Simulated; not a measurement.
## Two runs on C₄H₁₂HfO₄

System: C₄H₁₂HfO₄ (Hf(OMe)4).
Method of run A: RKS SPW92 (LDA)/def2-TZVP.

The geometry comes from this level: PBE-D4/def2-SVP. Text and figures count atoms from 1; the logs count them from 0 in places.

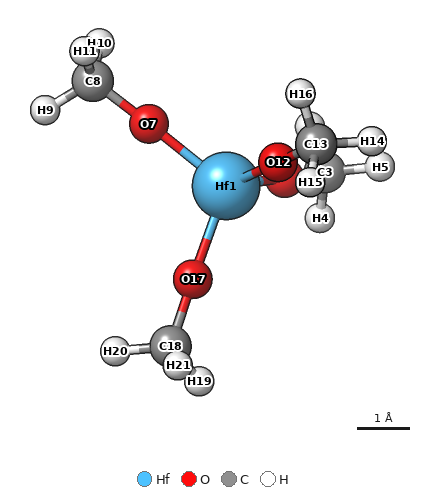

Fig. 1: The structure (ball-and-stick view, seen at a tilt; atoms are numbered from 1 in the order of the input). Sticks mark near contacts. Bond lengths as drawn: C–H 1.11 to 1.12 Å, C–O 1.39 Å and Hf–O 1.95 Å.

Input, run A:
```yaml
crystal:
  periodic: [false, false, false]
  atoms:
    - {symbol: Hf, position_ang: [-0.000137, 0.000115, 0.000081]}
    - {symbol: O, position_ang: [0.749159, -0.628870, 1.683737]}
    - {symbol: C, position_ang: [1.307158, -1.103754, 2.865164]}
    - {symbol: H, position_ang: [0.856750, -2.078571, 3.165621]}
    - {symbol: H, position_ang: [1.148258, -0.388814, 3.705884]}
    - {symbol: H, position_ang: [2.406388, -1.260665, 2.762745]}
    - {symbol: O, position_ang: [1.322918, -0.200836, -1.414487]}
    - {symbol: C, position_ang: [2.238163, -0.349978, -2.450234]}
    - {symbol: H, position_ang: [1.950431, -1.184475, -3.131579]}
    - {symbol: H, position_ang: [3.259246, -0.572469, -2.061532]}
    - {symbol: H, position_ang: [2.309734, 0.576008, -3.067342]}
    - {symbol: O, position_ang: [-0.490046, 1.877159, 0.168497]}
    - {symbol: C, position_ang: [-0.811084, 3.221658, 0.316501]}
    - {symbol: H, position_ang: [-0.773220, 3.534538, 1.386117]}
    - {symbol: H, position_ang: [-1.838393, 3.437978, -0.059065]}
    - {symbol: H, position_ang: [-0.104446, 3.873931, -0.247958]}
    - {symbol: O, position_ang: [-1.582383, -1.047114, -0.437511]}
    - {symbol: C, position_ang: [-2.734156, -1.767969, -0.731479]}
    - {symbol: H, position_ang: [-3.068813, -2.375266, 0.141784]}
    - {symbol: H, position_ang: [-2.568864, -2.469019, -1.582618]}
    - {symbol: H, position_ang: [-3.576642, -1.093606, -1.012315]}
basis:
  gaussian: {orbitals: def2-TZVP, initial_orbitals: start.molden}
hamiltonian: {xc: lda}
scf: {omitted_lower_state_checks: [starts]}
output: {orbitals: {seedname: orbitals}}
```

Command:
```bash
dft run in.yaml --threads 4 --pin off --events-out ev --progress --plain --max-ram 4787MiB
```

Hardware: 4 threads of Arm Neoverse N1, 23 GiB of memory available, shared host.

Output (run A):
```
Functional definition: SPW92
  exchange = slater_x
  correlation = pw_c
these checks for a lower state are left out or cut short: starts
2197 factors; their error is unknown
mean field evaluation 1: about -13746.4570 eV, gradient 5.7e1 eV
mean field evaluation 2: about -13747.3873 eV, gradient 1.4e0 eV
mean field evaluation 4: about -13747.3488 eV, gradient 5.6e-1 eV
mean field evaluation 8: about -13747.3492 eV, gradient 2.0e-5 eV
mean field -13747.34920669 eV, -505.2057650578 hartree, gradient 2.0e-5 eV, S^2 0.000000; 0 other end points of the search recorded, 0 dependent functions left out
reference -13747.34927695 eV, -505.2057676400 hartree; 40, 40 occupied and 320, 320 virtual orbitals, 2197 factors
Total energy: -13747.34927695 eV, -505.2057676400 hartree
Checks for a lower state left out: starts
```

For run B the input was changed thus:
```diff
+total_charge: 1
+magnetization: {spin_polarized: true, initial_magnetization: 1}
```

What does this change do to the results?

The two differ by one electron: at this geometry, removing it changes the energy by 8.44 eV. The HOMO goes from −6.15 to −10.70 eV. The LUMO goes from −0.70 to −10.73 eV. Where the LUMO lies below the HOMO, the two belong to different spins, or the levels aren't filled from the bottom. On the same kind of shared host run B took about 4.5 times as long.

Output (run B):
```
Functional definition: SPW92
  exchange = slater_x
  correlation = pw_c
these checks for a lower state are left out or cut short: starts
2197 factors; their error is unknown
mean field evaluation 1: about -13738.0191 eV, gradient 4.0e1 eV
mean field evaluation 2: about -13738.9285 eV, gradient 1.3e0 eV
mean field evaluation 4: about -13738.9040 eV, gradient 4.0e-1 eV
mean field evaluation 8: about -13738.9044 eV, gradient 5.7e-5 eV
mean field evaluation 16: about -13738.9044 eV, gradient 2.9e-6 eV
mean field -13738.90439990 eV, -504.8954241324 hartree, gradient 3.5e-6 eV, S^2 0.752101; 0 other end points of the search recorded, 0 dependent functions left out
reference -13738.90445961 eV, -504.8954263267 hartree; 40, 39 occupied and 320, 321 virtual orbitals, 2197 factors
Total energy: -13738.90445961 eV, -504.8954263267 hartree
Checks for a lower state left out: starts
```

The two runs side by side:

| quantity | run A | run B |
| --- | --- | --- |
| outcome | converged | converged |
| total energy (hartree) | −505.205768 | −504.895426 |
| HOMO (eV) | −6.15 | −10.70 |
| LUMO (eV) | −0.70 | −10.73 |
| basis functions | 360 | 360 |
| ⟨S²⟩ | – | 0.752 |
| wall time (shared host) | 5.5 s | 25 s |
